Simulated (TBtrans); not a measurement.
# Conductance against thickness: layers of 2H-WSe₂ between In(111) leads, the lead typed as fcc

Runs of layers of 2H-WSe₂ between In(111) leads, the lead typed as fcc, by PBE in SIESTA and TBtrans, DZP basis; each point is a run of its own. Spin–orbit coupling is left out. Both spins are treated alike. The vertical scale is logarithmic.

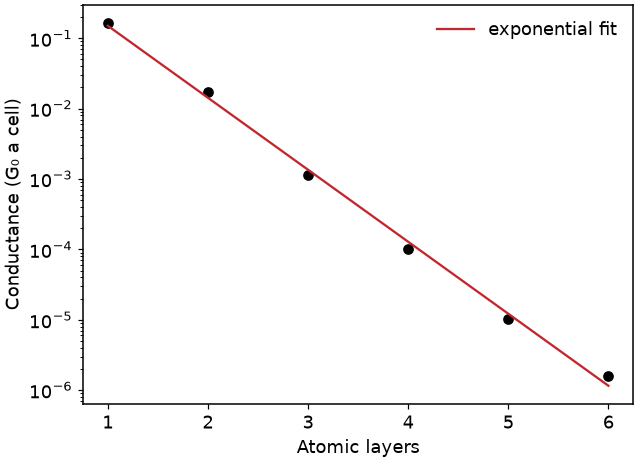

The conductance falls by a factor e for every 0.42 layers, which is a decay of β = 2.35 per layer.

| Atomic layers | Conductance (G₀ a cell) |
| --- | --- |
| 1 | 0.166 |
| 2 | 0.0170 |
| 3 | 0.00113 |
| 4 | 0.000101 |
| 5 | 1.01 × 10⁻⁵ |
| 6 | 1.60 × 10⁻⁶ |

Values given without a source come from calculations.

Wall times in the study that this comes from, which may hold more runs than are used here (TBtrans, transmission, PBE, k-mesh 8×8×2, basis DZP, transverse mesh 16×16), all on 4 MPI ranks of Arm Neoverse V1, shared host:

| formula | atoms | wall time |
| --- | --- | --- |
| In14WSe2 | 17 | 42 s |
| In13W2Se4 | 19 | 44 s |
| In14W3Se6 | 23 | 47 s |
| In13W4Se8 | 25 | 48 s |
| In14W5Se10 | 29 | 54 s |
| In13W6Se12 | 31 | 56 s |

Each time is that of one step. Some steps read the files of earlier runs, which need not all be listed here.
